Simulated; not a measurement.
# Single-point calculation of LaRu$_{2}$Si$_{2}$

System: LaRu$_{2}$Si$_{2}$ (5 atoms in the cell).
Method: DFT r2SCAN, scalar-relativistic, plane waves, PAW, no spin polarisation.

It belongs to a series of runs on one base structure; here: bands on a fine mesh, Fermi surface. Figures and captions count atoms from 1; the log counts them from 0 in places.

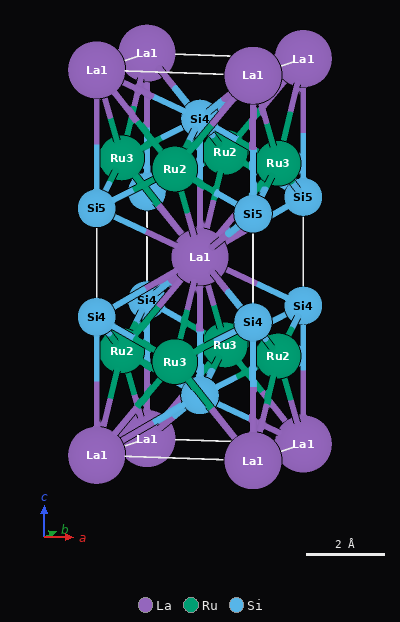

Figure 1. The input geometry (ball-and-stick view of the cell 2 times as large as that of the calculation, set on its symmetry axes, seen slightly off an axis; atoms are numbered from 1 in the order of the input).

## Summary

- outcome: converged
- space group (tolerance 0.01 Å): I4/mmm (139)
- electrons treated: 51
- free energy: −19328.9369 eV
- Fermi energy: 14.830 eV
- gap on the k-point mesh: none (metallic)
- pressure: 1.09 GPa
- largest force (length of the vector): 0.009 eV/Å
- hardware: 8 threads of Arm Neoverse V2, 24 GiB of memory available, shared host
- wall time: 12 s (CPU time 95 s)
- peak memory: 1.3 GiB

## Input
```yaml
crystal:
  lattice:
    - [-2.1092212964, 2.1092212964, 4.9780396808]
    - [2.1092212964, -2.1092212964, 4.9780396808]
    - [2.1092212964, 2.1092212964, -4.9780396808]
  atoms:
    - { symbol: La, position: [0.0, 0.0, 0.0] }
    - { symbol: Ru, position: [0.75, 0.25, 0.5] }
    - { symbol: Ru, position: [0.25, 0.75, 0.5] }
    - { symbol: Si, position: [0.3592369502, 0.3592369502, 0.0] }
    - { symbol: Si, position: [0.6407630498, 0.6407630498, 0.0] }
basis:
  ecutwfc: 500
  ecutrho_ratio: 4
kpoints:
  mp_grid: { grid: [10, 10, 10] }
hamiltonian:
  xc: r2scan
scf:
  occupations: { method: gaussian, width: 0.05 }
output:
  forces: true
  stress: true
  eigenvalues: true
  eigenstates:
    nscf_kmesh: { grid: [16, 16, 16] }
    de_dk: true
    e_range: [-2.5, 2.5]
  write_density: true
  write_potential: true
  elf: true
  volumetric_format: npy
```

Run as:
```bash
dft run input.yaml --threads 8 --pin off --max-ram 15360MiB --backend cpu --events-out ev --progress --plain --runs-dir out
```

## What the program printed
```
Engine: dft, aarch64-unknown-linux-gnu
Pseudopotentials: kind: paw
Pseudopotential: La, paw, valence charge 11, recommended cutoff 500 eV (meta_gga), La.paw
Pseudopotential: Ru, paw, valence charge 16, recommended cutoff 500 eV (meta_gga), Ru.paw
Pseudopotential: Si, paw, valence charge 4, recommended cutoff 500 eV (meta_gga), Si.paw
Functional definition: r2SCAN
  parameter k0 = 0.174
  parameter k1 = 0.065
  parameter a1 = 4.9479
  exchange = r2scan_x(k0 = k0, k1 = k1, a1 = a1)
  correlation = r2scan_c
Crystal: 5 atoms, lattice volume = 88.585 Å³
Basis set: ecut = 500 eV, 2259 PW (Γ), exchange–correlation on 180×180×180 points (64 copies of the dense FFT grid, shifted against one another)
Bands: 31, of which v1, the nominal top of the filled ones, is band 26 counted from 1 (25 counted from 0)
Symmetry: 16 space group operations
Space group: I4/mmm (ITA 139), of the structure as read, at distance tolerance 4.5e-5 Å
k-points: 102 of 1000
Non-local potential: La, projectors of the file, l = 0: 3, l = 1: 2, l = 2: 2, l = 3: 3
Non-local potential: Ru, projectors of the file, l = 0: 3, l = 1: 2, l = 2: 2, l = 3: 1
Non-local potential: Si, projectors of the file, l = 0: 2, l = 1: 2, l = 2: 2
PAW form: soft (Blöchl's): semilocal exchange-correlation on the pseudo side does not see the compensation charge
PAW frozen core: La, regenerated for the run's functional (the file was generated under x = pbe(κ = 0.804, μ = 0.2195149727645171), c = pbe(β = 0.06672455060314922))
PAW frozen core: Ru, regenerated for the run's functional (the file was generated under x = pbe(κ = 0.804, μ = 0.2195149727645171), c = pbe(β = 0.06672455060314922))
PAW frozen core: Si, regenerated for the run's functional (the file was generated under x = pbe(κ = 0.804, μ = 0.2195149727645171), c = pbe(β = 0.06672455060314922))
PAW one-centre angular grid: La, 974 points (default); XC on 160 Gauss nodes
PAW one-centre angular grid: Ru, 590 points (default); XC on 160 Gauss nodes
PAW one-centre angular grid: Si, 302 points (default); XC on 160 Gauss nodes
Initial density: superposition of atomic densities (neutral atoms: chi_scale 0, normalization atom), corrected by the library's trained network
Initial wavefunctions: pseudopotential atomic-orbital guess
Functional: x = r2scan, c = r2scan; τ floored in thin density (d = 2e-4 eV/Å³)
SCF iter   1: F=—  HF=-19328.884570 eV  |F-HF|=—  |Δ(HF+E_count)|=         —  Δρ=1.03e-2  dr2=2.22e-1  dr2_τ=5.18e-2  ethr=1.77e-3  ⟨swp⟩=5.9  Hψ=12702  notcnv=0
preconditioner: auto → Kerker (q_TF=auto, 2.488 Å⁻¹)  [metal: Δε(μ)=0.027 eV  Ē_g=8.024 eV  σ=0.050 eV  W_gap=0.28  n_scr=30 (ndim 8)  ℏωp=22.7 eV  f_vac=0.000  D(μ)=1.67/eV (n_scr^D=10)]
SCF iter   2: F=—  HF=-19328.945128 eV  |F-HF|=—  |Δ(HF+E_count)|=   6.06e-2  Δρ=5.76e-3  dr2=5.33e-2  dr2_τ=3.29e-3  ethr=4.35e-4  ⟨swp⟩=3.7  Hψ=6446  notcnv=0  defer=109
SCF iter   3: F=—  HF=-19328.938252 eV  |F-HF|=—  |Δ(HF+E_count)|=   6.88e-3  Δρ=2.02e-3  dr2=1.24e-2  dr2_τ=6.14e-4  ethr=1.04e-4  ⟨swp⟩=4.5  Hψ=5625  notcnv=0  defer=110
SCF iter   4: F=—  HF=-19328.936865 eV  |F-HF|=—  |Δ(HF+E_count)|=   1.39e-3  Δρ=7.50e-4  dr2=5.15e-4  dr2_τ=2.85e-5  ethr=2.44e-5  ⟨swp⟩=3.1  Hψ=4844  notcnv=0  defer=109
SCF iter   5: F=—  HF=-19328.936923 eV  |F-HF|=—  |Δ(HF+E_count)|=   5.83e-5  Δρ=2.80e-4  dr2=2.18e-4  dr2_τ=5.74e-6  ethr=1.01e-6  ⟨swp⟩=2.1  Hψ=5355  notcnv=0  defer=110
SCF iter   6: F=—  HF=-19328.936922 eV  |F-HF|=—  |Δ(HF+E_count)|=   1.88e-6  Δρ=1.58e-4  dr2=5.79e-5  dr2_τ=1.95e-6  ethr=4.28e-7  ⟨swp⟩=2.0  Hψ=4747  notcnv=0  defer=110
SCF iter   7: F=—  HF=-19328.936910 eV  |F-HF|=—  |Δ(HF+E_count)|=   1.11e-5  Δρ=5.85e-5  dr2=8.35e-6  dr2_τ=4.30e-8  ethr=1.13e-7  ⟨swp⟩=1.9  Hψ=3294  notcnv=0  defer=110
SCF iter   8: F=—  HF=-19328.936909 eV  |F-HF|=—  |Δ(HF+E_count)|=   1.52e-6  Δρ=1.52e-5  dr2=5.39e-7  dr2_τ=8.32e-9  ethr=1.64e-8  ⟨swp⟩=2.0  Hψ=3825  notcnv=0  defer=110
SCF iter   9: F=—  HF=-19328.936938 eV  |F-HF|=—  |Δ(HF+E_count)|=   2.93e-5  Δρ=2.50e-6  dr2=1.26e-8  dr2_τ=3.00e-10  ethr=1.06e-9  ⟨swp⟩=2.1  Hψ=5183  notcnv=0  defer=108
SCF iter  10: F=—  HF=-19328.936938 eV  |F-HF|=—  |Δ(HF+E_count)|=  9.57e-10  Δρ=7.44e-7  dr2=7.45e-10  dr2_τ=4.04e-11  ethr=2.47e-11  ⟨swp⟩=2.0  Hψ=5224  notcnv=0  defer=108
SCF iter  11: F=-19328.936938 eV  HF=-19328.936938 eV  |F-HF|=7.28e-12  |Δ(HF+E_count)|=  5.09e-11  Δρ=1.15e-7  dr2=9.38e-12  dr2_τ=9.87e-13  ethr=1.00e-12  ⟨swp⟩=11.3  Hψ=19806  notcnv=0
SCF 1 converged in 11 iterations: F = -19328.936938 eV  dr2 = 9.38e-12
  greatest PAW one-centre occupation: 0.997 electrons in one spin orbital (limit 2), on the Ru atom at site 2 (counted from 0), in its partial waves of l = 1
```

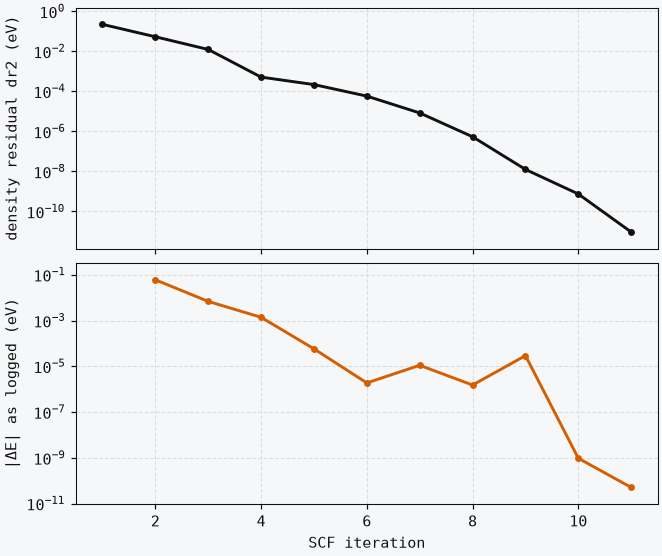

Figure 2. Convergence of the self-consistent field: density residual dr2 and size of the energy change against the SCF iteration. The residual falls at every step.

```
NSCF: frozen V_eff on 349 k-points
SCF converged after 11 iterations
Free energy (F): -19328.936938 eV
Harris-Foulkes:  -19328.936938 eV  (|F-HF|=7.28e-12)
Internal energy: -19328.934422 eV  (E = F + TS)
E sigma→0 (E₀):  -19328.935680 eV
Entropy (-TS):   -0.002516 eV (-0.503 meV/atom)
Fermi energy:    14.829541 eV
--- Per-component energies (eV) ---
  E_band       = -325.661690
  E_kinetic    = 1312.968723
  E_local      = -4558.158380  (includes V_loc(G=0)·N_el)
  E_nonlocal   = 831.154413
  E_hartree    = 1683.041690
  E_xc         = -608.285742
  E_vxc        = -800.884264  (∫ρ·V_xc dr)
  E_paw        = -13436.103223  (= ΣΔE_a)
  E_vpaw       = -527.216707  (= ΣTr[D̂ρ^β])
  E_aug_tail   = 0.000190  (compensation charges beyond the density's cutoff)
  E_vtau       = 50.390992  (kinetic-family band-sum trace: ∫τ·v_τ [+ j·A + Jᵃ·Aᵃ] dr)
  E_ewald      = -4552.845828
  E_core_change = -0.706265  (= ΣΔE_core)
  E_smearing   = -0.002516  (= −TS)
  E_closure    = -0.000000  (closes the sum)
  Σ components = -19328.936938   (vs F -19328.936938, Δ=0.00e0)
--- Forces (eV/Å), atoms counted from 1 ---
  atom   1  La    -0.00000000    -0.00000000     0.00000000
  atom   2  Ru    -0.00000000    -0.00000000     0.00000000
  atom   3  Ru    -0.00000000     0.00000000    -0.00000000
  atom   4  Si     0.00000000     0.00000000    -0.00916692
  atom   5  Si    -0.00000000     0.00000000     0.00916692
  max |Σ_I F_I| component: 3.86e-18 eV/Å
--- Stress (GPa, compression-positive) ---
        1.157587       0.000000       0.000000
        0.000000       1.157587       0.000000
        0.000000       0.000000       0.959482
  P = ⅓ Tr σ = 1.0916 GPa (10.916 kbar)
--- Band table (eV; the first three rows and the last of 102) ---
  k-point 0: bands = ["-59.4571", "-59.4206", "-28.8878", "-28.8878", "-28.6811", "-28.6811", "-28.6295", "-28.5787", "-18.5371", "-1.8748", "-1.8434", "-1.8434", "4.4041", "6.9176", "9.1705", "10.9001", "10.9001", "10.9018", "12.7460", "12.7460", "12.9878", "13.6209", "14.2758", "14.2758", "14.3132", "14.4987", "14.7268", "16.1768", "17.0008", "17.0008", "17.6635"]
  k-point 1: bands = ["-59.4553", "-59.4223", "-28.8909", "-28.8663", "-28.7042", "-28.6790", "-28.6269", "-28.5810", "-18.5331", "-1.8888", "-1.8692", "-1.8680", "4.6165", "6.9871", "9.3524", "10.5444", "11.0256", "11.1868", "12.1599", "12.3218", "13.5246", "13.5849", "14.0922", "14.1232", "14.2551", "14.4332", "14.7812", "16.3300", "16.6385", "17.1409", "17.6929"]
  k-point 2: bands = ["-59.4507", "-59.4268", "-28.8988", "-28.8096", "-28.7644", "-28.6735", "-28.6201", "-28.5871", "-18.5229", "-1.9881", "-1.9315", "-1.8552", "5.1457", "7.1663", "9.5198", "10.4331", "11.3057", "11.3599", "11.5328", "11.7051", "13.3693", "13.6347", "13.7726", "13.8610", "14.1011", "14.4039", "14.9515", "16.2592", "16.5467", "17.3943", "17.7451"]
  k-point 101: bands = ["-59.4571", "-59.4206", "-28.8879", "-28.8879", "-28.6810", "-28.6810", "-28.6307", "-28.5784", "-18.5304", "-2.0093", "-1.8300", "-1.8300", "5.6345", "5.7728", "9.5174", "10.5845", "10.5845", "10.9519", "11.8082", "12.2821", "12.4272", "12.4272", "14.4026", "15.3070", "15.3070", "16.1765", "16.2798", "17.2654", "17.3506", "17.5738", "17.5738"]
--- Fermi surface from the table of eigenstates, both spin states counted (twice the sheets' area in a run without spin) ---
  How far the three rows differ hints at the mesh's error and does not bound it.
  reading                E - E_F (eV)   area (Å⁻²)  resistivity times mean free path along x, y, z (Ω·m²), under one mean free path over the surface
  by tetrahedra               -0.0154       17.967  2.5400e-15  2.5400e-15  1.0249e-15
  by the states' slopes       -0.0133       18.552  2.3887e-15  2.3887e-15  1.0170e-15
  on every second point       -0.0214       16.637  2.7186e-15  2.7186e-15  1.1149e-15
```

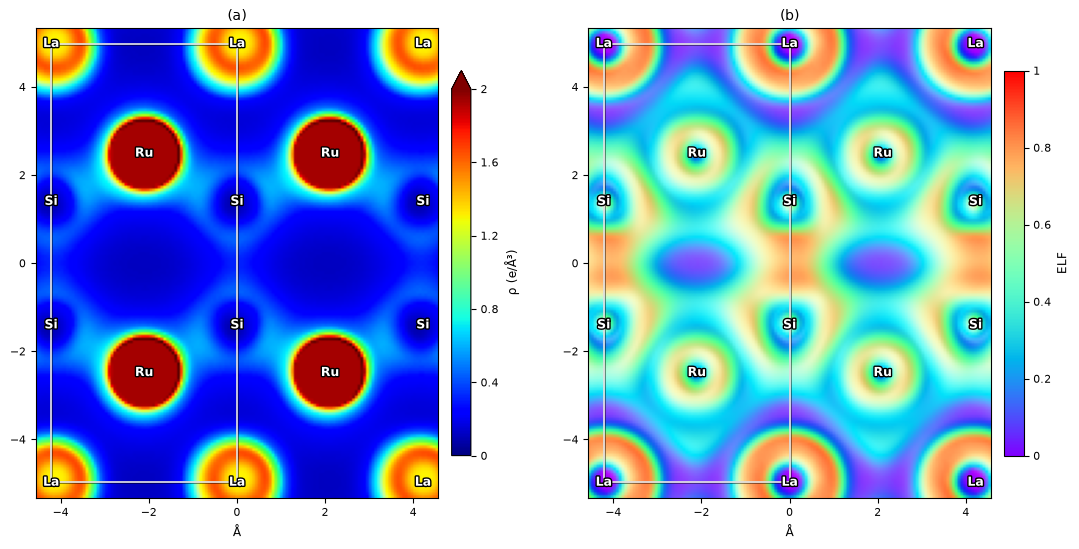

Figure 3. (a) valence charge density (pseudo); (b) ELF on the (100) plane of the conventional cell. The section cuts through La, Ru and Si sites. Si–Ru (2.37 Å): ρ at the midpoint is about 0.59 e/Å³; the ELF is about 0.45 at the midpoint. La–Ru (3.26 Å): ρ is about 0.16 e/Å³ halfway; the ELF is about 0.15 at the midpoint (no localised pair between them). La–Si (3.58 Å): ρ is about 0.11 e/Å³ halfway; the ELF peaks at about 0.50 in the valence shell of Si, 1.0 Å from its nucleus, and drops to about 0.05 between the two atoms (no shared pair; the contact is polar). Away from the nuclei the density in this plane falls to 0.06 e/Å³ at its lowest. The strong features right at La and Ru lie inside the PAW spheres (semicore, d or f shells) and say nothing about bonding. The fields are those of the smooth PAW valence density.
